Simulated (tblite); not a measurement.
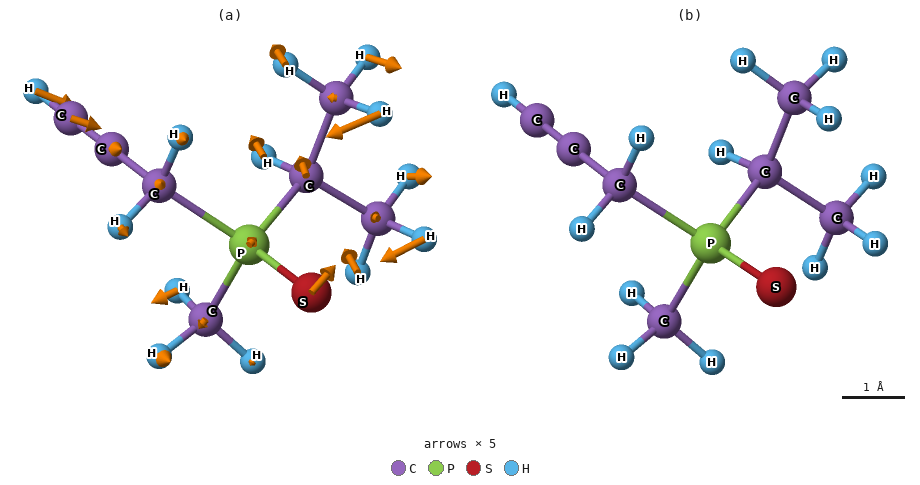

The structure of C7H13PS before (left) and after (right) a relaxation, at one scale. The orange arrows give the displacements, magnified 5 times.

The picture is a ball-and-stick view, seen face on.

Method: GFN2-xTB geometry optimisation, gas phase (tblite). 

Question: Describe what moved and what it gained.

Answer: An H atom moves most after the best rigid fit: 0.20 Å. By element the largest moves are H 0.20 Å, S 0.13 Å, C 0.11 Å, P 0.04 Å. Among the contacts that change: C–P 1.789 → 1.838 Å, C–P 1.828 → 1.865 Å, C–C 1.469 → 1.439 Å, P–S 1.961 → 1.939 Å. Bond angles that change, for instance: P–C–C 112.9° → 108.5°, P–C–C 112.3° → 108.1°, H–C–H 106.9° → 110.6°. After 56 geometry steps the energy has fallen by 3.26 kcal/mol.

Cost: the GFN2-xTB geometry optimisation behind this (22 atoms in its input) took 0.54 s (wall time) on one thread of Arm Neoverse V1, with a peak memory of 0.18 GiB. The host was shared with other jobs.
